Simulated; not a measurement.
AlSiH$_{7}$: several calculations on one system

**1. Relaxation**

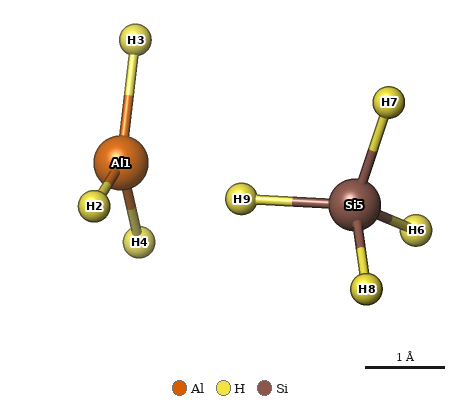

This is the input geometry for a relaxation of AlSiH7. A ball-and-stick model, seen at a tilt.

The run was meant to prepare an end point of a later path (reaction) calculation, from a guessed geometry; whether the relaxed structure still is that end point isn't judged here.

These are results of RKS PBE0-D4/6-31G*, not measurements.

Input
```yaml
crystal:
  periodic: [false, false, false]
  atoms:
    - { symbol: Al, position_ang: [-0.023457, 0.458874, -0.011177] }
    - { symbol: H, position_ang: [0.020466, 0.499591, 1.555471] }
    - { symbol: H, position_ang: [1.342253, 0.415742, -0.83231] }
    - { symbol: H, position_ang: [-1.426757, 0.390722, -0.762699] }
    - { symbol: Si, position_ang: [0.127386, -2.826409, 1.221507] }
    - { symbol: H, position_ang: [-0.654018, -3.390288, 0.090526] }
    - { symbol: H, position_ang: [1.541571, -3.272117, 1.13931] }
    - { symbol: H, position_ang: [-0.475571, -3.226536, 2.518524] }
    - { symbol: H, position_ang: [0.090028, -1.343278, 1.172749] }
basis:
  gaussian: { orbitals: "6-31G*" }
hamiltonian:
  xc: pbe0
  dispersion: d4
relax:
  f_tol: 0.03
  max_steps: 50
```

Run as
```bash
dft run input.yaml --threads 1 --pin off --max-ram 2048MiB --backend cpu --events-out ev --progress --plain --runs-dir out
```

Q: Where does the relaxation end?

A: The largest move after the best rigid fit is that of H3, 1.01 Å. Largest moves by element: H 1.01 Å, Al 0.29 Å, Si 0.16 Å. Among the contacts that change: Al1–Si5 3.512 → 3.087 Å, Al1–H9 2.159 → 1.994 Å, Si5–H9 1.484 → 1.517 Å, Al1–H2 1.568 → 1.595 Å. Among the angles between lasting bonds that change: H8–Si5–H9 106.7° → 103.6°, H6–Si5–H7 110.2° → 112.9°. The energy falls by 0.296 eV in 17 geometry steps. Largest force component: 0.69 eV/Å at the start, 0.026 eV/Å at the end. The forces were under the threshold at step 9 (counted from 0), but the run went on from there.

Final geometry:

```xyz
9

Al   -0.0124    0.2211    0.1460
H     0.4137    1.1883    1.3408
H     1.1235   -0.5551   -0.6732
H    -1.5044    0.2191   -0.4186
Si    0.1279   -2.7074    1.1125
H    -0.3486   -3.0681   -0.2423
H     1.6002   -2.7943    1.2482
H    -0.5594   -3.5129    2.1562
H    -0.2985   -1.2845    1.4223
```

The end point in the same view:

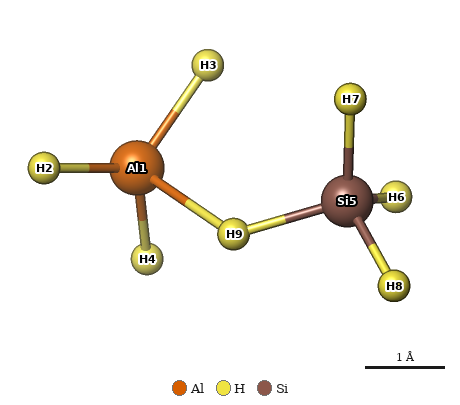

**2. Relaxation**

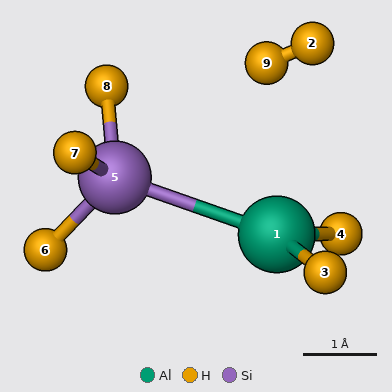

AlSiH7, before the relaxation. Style: ball-and-stick. Shown at a tilt.

The run was meant to prepare an end point of a later path (reaction) calculation, from a guessed geometry; whether the relaxed structure still is that end point isn't judged here.

Level of theory: RKS PBE0-D4/6-31G* in the program.

Input file:
```yaml
crystal:
  periodic: [false, false, false]
  atoms:
    - { symbol: Al, position_ang: [-0.069925, -0.506892, -0.318607] }
    - { symbol: H, position_ang: [0.359047, 0.274061, 2.29262] }
    - { symbol: H, position_ang: [1.244024, 0.270751, -0.786981] }
    - { symbol: H, position_ang: [-1.488981, 0.205197, -0.4971] }
    - { symbol: Si, position_ang: [0.050932, -2.647274, 0.650464] }
    - { symbol: H, position_ang: [-0.356434, -3.738893, -0.296571] }
    - { symbol: H, position_ang: [1.422474, -3.000314, 1.147103] }
    - { symbol: H, position_ang: [-0.866465, -2.755867, 1.834667] }
    - { symbol: H, position_ang: [0.247226, -0.394468, 2.066304] }
basis:
  gaussian: { orbitals: "6-31G*" }
hamiltonian:
  xc: pbe0
  dispersion: d4
relax:
  f_tol: 0.03
  max_steps: 50
output:
  orbitals: {}
```

Run as
```bash
dft run input.yaml --threads 1 --pin off --max-ram 2048MiB --backend cpu --events-out ev --progress --plain --runs-dir out
```

Q: Where does the relaxation end?

A: After 6 accepted moves (8 points after the start) the energy has fallen by 3.80 kcal/mol. Largest force component: 1.4 eV/Å at the start, 0.02 eV/Å at the end. The line search rejected the trial steps at points 5, 7 of the run, counted from 0. The largest move after the best rigid fit is that of H2, 0.65 Å. Largest moves by element: H 0.65 Å, Al 0.25 Å, Si 0.19 Å. Some distances before and after: Al1–H2 2.759 → 2.235 Å, Al1–H9 2.409 → 2.202 Å, Al1–Si5 2.353 → 2.455 Å, H2–H9 0.715 → 0.754 Å. Among the angles between lasting bonds that change: Al1–Si5–H6 112.8° → 109.8°.

The structure at the end:

```xyz
9

Al   -0.0310   -0.4955   -0.0723
H     0.2852    0.6921    1.7947
H     1.2892    0.2450   -0.5717
H    -1.4396    0.2350   -0.2256
Si    0.0519   -2.8356    0.6656
H    -0.3659   -3.7357   -0.4535
H     1.4155   -3.2766    1.0878
H    -0.8753   -3.1136    1.8052
H     0.2119   -0.0087    2.0618
```

The end point in the same view:

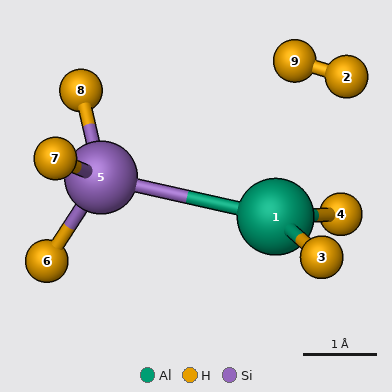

Limits of the set-up: the start holds two separate molecules, 2.4 Å apart at their closest, whose relative position is a soft coordinate.

**3. Path**

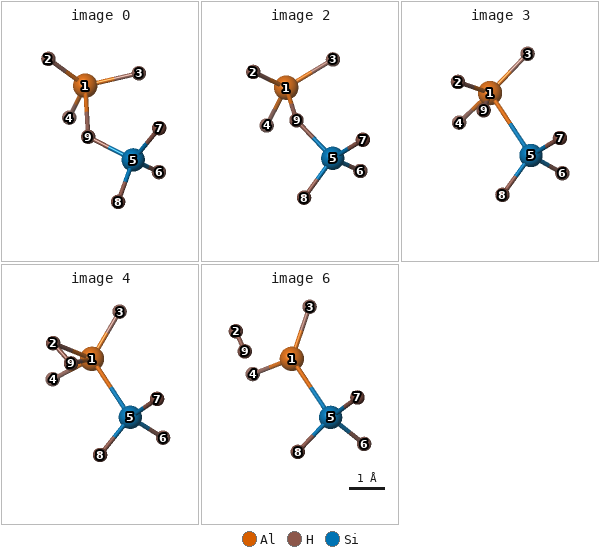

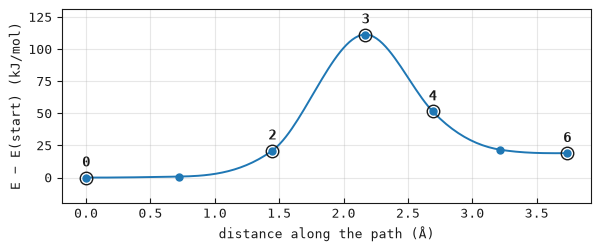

NEB run on AlSiH7. Images are numbered from 0 (start) to 6 (end). A ball-and-stick model, seen from a free direction.

Computed with RKS PBE0-D4/6-31G* in the program. Set-up: 5 movable images; climbing image; force threshold 0.05 eV/Å; iteration limit 60; starting path through a guess of the saddle point.

Question: What happens along the path, and what is the barrier?

Answer: The energy climbs by 111.4 kJ/mol to image 3 and then falls by 92.4 kJ/mol, so the end point sits at +19.0 kJ/mol. Breaking: Al1–H2 (1.60 → 1.71 at the top → 2.24 Å), Si5–H9 (1.52 → 1.90 at the top → 3.16 Å). Forming: Al1–Si5 (3.09 → 2.63 at the top → 2.46 Å), H2–H9 (2.57 → 1.13 at the top → 0.75 Å). The band is converged. At the top, the vibrational analysis gives one imaginary mode (1204i cm⁻¹), as a transition state must have.

The run took 3.3 min on 1 thread of Arm Neoverse V1 (shared host), peak memory 0.1 GiB.
